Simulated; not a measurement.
Cu₁₆NO: several calculations on one system

### Relaxation

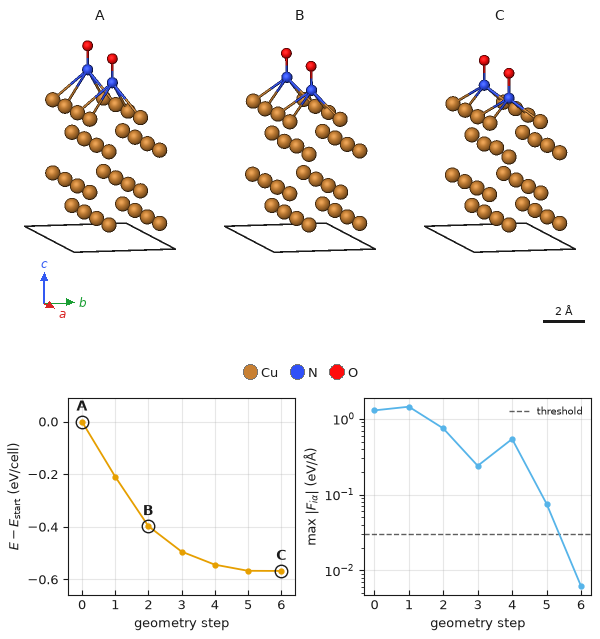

Frames of a constrained relaxation of a slab of composition Cu$_{16}$NO, marked on the history of the run. The picture is a ball-and-stick view of the 2 × 1 repeat of the cell, outlined in the plane, without the vacuum (origin shifted), seen slightly off an axis.

It is NO on Cu(100), set down by a guess. The run was meant to prepare an end point of a later path (dissociation) calculation, from a guessed geometry; whether the relaxed structure still is that end point isn't judged here. 4 atoms are held fixed.

All numbers below come from DFT PBEsol, scalar-relativistic, plane waves, PAW. Set-up: plane-wave cutoff 420 eV; k-point mesh 3 × 3 × 1; occupations gaussian; smearing width 0.1 eV; no spin polarisation; atoms relaxed in a fixed cell; force threshold 0.03 eV/Å; at most 60 steps.

Question: What happens along the run?

Answer: After 6 geometry steps the energy has fallen by 0.568 eV per cell of the calculation. The largest force component left free by the constraints goes from 1.3 to 0.0062 eV/Å. The N atom moves most: 0.83 Å at 31° to the normal (−c side). By element the largest moves are N 0.83 Å, O 0.79 Å, Cu 0.26 Å. The lattice vectors keep their values. Near-neighbour distances that change, for instance: Cu–N 2.722 → 2.072 Å, Cu–N 2.471 → 2.071 Å, Cu–N 2.366 → 2.071 Å, Cu–Cu 2.553 → 2.462 Å. Bond angles that change, for instance: Cu–N–Cu 96.5° → 120.0°, Cu–N–O 138.4° → 120.0°, Cu–N–O 130.9° → 120.0°. From step 0 to 2: N and O atoms move most (0.38 Å), energy −0.397 eV per cell of the calculation. From step 2 to 6: the N atom moves most (0.51 Å), energy −0.170 eV per cell of the calculation.

```json
{"step": "0", "E − E(0), meV/atom": "0.00", "largest force component, eV/Å": "1.2922"}
{"step": "1", "E − E(0), meV/atom": "-11.61", "largest force component, eV/Å": "1.4442"}
{"step": "2", "E − E(0), meV/atom": "-22.08", "largest force component, eV/Å": "0.7466"}
{"step": "3", "E − E(0), meV/atom": "-27.45", "largest force component, eV/Å": "0.2399"}
{"step": "4", "E − E(0), meV/atom": "-30.20", "largest force component, eV/Å": "0.5416"}
{"step": "5", "E − E(0), meV/atom": "-31.50", "largest force component, eV/Å": "0.0759"}
{"step": "6", "E − E(0), meV/atom": "-31.53", "largest force component, eV/Å": "0.0062"}
```

Limits of the set-up: the cell has an odd number of electrons but was run without spin polarisation; the k-point mesh may be coarse for a cell with partly filled bands; the periodic images lie only 5.1 Å apart, so the values are limited by the cell's size.

### Relaxation

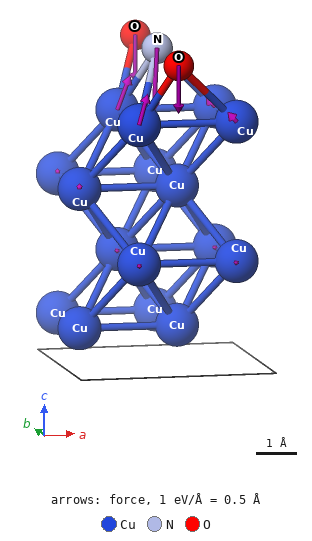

Starting geometry of a slab of composition Cu₁₆NO with the computed forces as purple arrows. The picture is a ball-and-stick view of the cell of the calculation, outlined in the plane, without the vacuum (origin shifted), seen slightly off an axis.

It is NO on Cu(100), set down by a guess. The run was meant to prepare an end point of a later path (dissociation) calculation, from a guessed geometry; whether the relaxed structure still is that end point isn't judged here. 4 atoms are held fixed.

Computed with DFT PBEsol, scalar-relativistic, plane waves, PAW. Settings: plane-wave cutoff 420 eV; k-point mesh 3 × 3 × 1; occupations gaussian; smearing width 0.1 eV; no spin polarisation; atoms relaxed in a fixed cell; force threshold 0.03 eV/Å; at most 60 steps.

### What follows when this structure is relaxed?

It isn't relaxed: the largest force vector, on the N atom, is 3.35 eV/Å. The final displacements follow the starting forces only in part (cosine between the two patterns 0.65). The N atom moves most: 1.82 Å at 19° to the normal (−c side). By element the largest moves are N 1.82 Å, O 1.02 Å, Cu 0.22 Å. The cell doesn't change. Among the contacts that change: Cu–N 3.556 → 1.951 Å, Cu–N 2.947 → 1.881 Å, Cu–O 2.912 → 1.998 Å, Cu–N 2.551 → 1.881 Å. New near contacts form, among them: Cu–N (2.95 → 1.88 Å), Cu–N (3.56 → 1.95 Å), Cu–O (2.91 → 2.00 Å). Bond angles that change, for instance: Cu–N–Cu 90.1° → 175.7°, Cu–N–Cu 65.9° → 91.4°, Cu–N–Cu 65.9° → 88.5°. After 11 geometry steps the energy has fallen by 4.784 eV per cell of the calculation. The largest force component left free by the constraints goes from 3.3 to 0.0068 eV/Å.

Limits of the set-up: the cell has an odd number of electrons but was run without spin polarisation; the k-point mesh may be coarse for a cell with partly filled bands; the periodic images lie only 5.1 Å apart, so the values are limited by the cell's size.

### Path

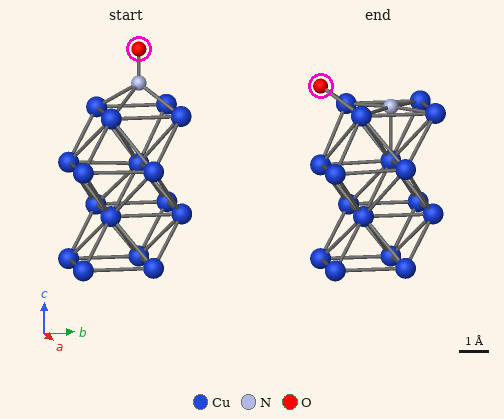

The two relaxed end points of a path for NO on Cu(100) (18 atoms in the cell). The picture is a ball-and-stick view of the simulation cell, with the vacuum cut short (origin moved), seen slightly off an axis. The moving atom is ringed, with any periodic copies. Bonds to atoms that aren't drawn are left out.

These are results of an electronic-structure code, DFT PBEsol, scalar-relativistic, plane waves, PAW, not measurements.

The input:
```yaml
crystal:
  lattice:
    - [5.105311, 0.0, 0.0]
    - [0.0, 5.105311, 0.0]
    - [0.0, 0.0, 17.415]
  atoms:
    - { symbol: Cu, position: [0.25, 0.25, 0.0574218] }
    - { symbol: Cu, position: [0.75, 0.25, 0.0574218] }
    - { symbol: Cu, position: [0.25, 0.75, 0.0574218] }
    - { symbol: Cu, position: [0.75, 0.75, 0.0574218] }
    - { symbol: Cu, position: [0.00274605, 0.00288218, 0.15486473] }
    - { symbol: Cu, position: [0.497088, 0.00289059, 0.15486117] }
    - { symbol: Cu, position: [0.00274952, 0.49723321, 0.15486865] }
    - { symbol: Cu, position: [0.49708979, 0.49722564, 0.15486492] }
    - { symbol: Cu, position: [0.24975612, 0.25016744, 0.26009091] }
    - { symbol: Cu, position: [0.74978635, 0.25013558, 0.2575345] }
    - { symbol: Cu, position: [0.24981591, 0.75016321, 0.25753703] }
    - { symbol: Cu, position: [0.74978994, 0.7501583, 0.24989939] }
    - { symbol: Cu, position: [-0.00177682, -0.00135883, 0.35698313] }
    - { symbol: Cu, position: [0.50126703, -0.00134062, 0.35699475] }
    - { symbol: Cu, position: [-0.00176924, 0.50172678, 0.35698206] }
    - { symbol: Cu, position: [0.50131888, 0.50169649, 0.35697673] }
    - { symbol: "N", position: [0.7496088, 0.75031813, 0.41644732] }
    - { symbol: O, position: [0.74952286, 0.75024684, 0.48692966] }
basis:
  ecutwfc: 420.0
kpoints:
  mp_grid: { grid: [3, 3, 1] }
hamiltonian:
  xc: pbesol
scf:
  occupations: { method: gaussian, width: 0.1 }
  lower_state_search: "off"
neb:
  images: 5
  f_tol: 0.05
  initial_path: idpp
  max_iterations: 80
  constraints: [{ sites: [0, 1, 2, 3] }]
  final_atoms:
    - { symbol: Cu, position: [0.25, 0.25, 0.05742176] }
    - { symbol: Cu, position: [0.74999999, 0.25, 0.05742176] }
    - { symbol: Cu, position: [0.25, 0.74999999, 0.05742176] }
    - { symbol: Cu, position: [0.74999999, 0.74999999, 0.05742176] }
    - { symbol: Cu, position: [0.00252033, -0.0023346, 0.15498602] }
    - { symbol: Cu, position: [0.49742624, -0.00232405, 0.15498369] }
    - { symbol: Cu, position: [0.00251533, 0.5023733, 0.15498465] }
    - { symbol: Cu, position: [0.49743161, 0.50236213, 0.15498055] }
    - { symbol: Cu, position: [0.24994406, 0.25004824, 0.25770202] }
    - { symbol: Cu, position: [0.74994171, 0.25003932, 0.25192441] }
    - { symbol: Cu, position: [0.24989971, 0.7500452, 0.26225253] }
    - { symbol: Cu, position: [0.74988806, 0.7500375, 0.25557941] }
    - { symbol: Cu, position: [0.00684919, 0.01364206, 0.36351486] }
    - { symbol: Cu, position: [0.4929232, 0.01361493, 0.36352212] }
    - { symbol: Cu, position: [0.00684963, 0.48649028, 0.36351131] }
    - { symbol: Cu, position: [0.49293501, 0.48650553, 0.36351707] }
    - { symbol: "N", position: [0.74989902, 0.75006785, 0.36761221] }
    - { symbol: O, position: [0.74985838, 0.25005888, 0.41537608] }
  order_check: true
```

Run as
```bash
dft run input.yaml --threads 4 --pin off --max-ram 10240MiB --backend cpu --events-out ev --progress --plain --runs-dir out
```

What barrier does the band find between them, and by what path?

Answer. The energy climbs by 1.15 eV to image 4 and then falls by 1.35 eV, so the end point sits at −0.20 eV. The O atom travels furthest, 2.84 Å from end to end, on a path that bends up to 0.28 Å away from the straight line. At the highest image its nearest neighbour (N) is 1.84 Å away, against 1.23 Å at the start, and the surrounding atoms stand up to 0.15 Å off the mean of their end positions. Breaking: N–O (1.23 → 2.68 Å). The band is converged.

Energies of the converged images:

```json
{"image": "0", "path (Å)": "0.00", "E (eV)": "0.000"}
{"image": "1", "path (Å)": "0.54", "E (eV)": "0.095"}
{"image": "2", "path (Å)": "1.07", "E (eV)": "0.377"}
{"image": "3", "path (Å)": "1.60", "E (eV)": "0.449"}
{"image": "4", "path (Å)": "2.14", "E (eV)": "1.148"}
{"image": "5", "path (Å)": "2.74", "E (eV)": "0.316"}
{"image": "6", "path (Å)": "3.35", "E (eV)": "-0.202"}
```

The geometry at the top of the path:

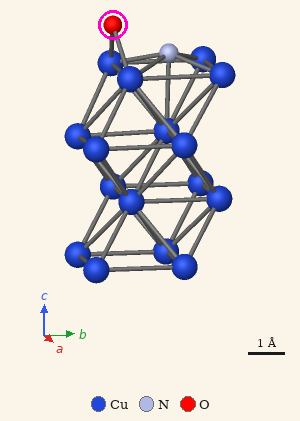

Limits of the set-up: the cell has an odd number of electrons but was run without spin polarisation; the k-point mesh may be coarse for a cell with partly filled bands; the periodic images lie only 5.1 Å apart, so the values are limited by the cell's size.

Cost: 7.8 min on 4 threads of AMD EPYC 9R45 96-Core Processor (Zen 5) (shared host), peak memory 4 GiB.
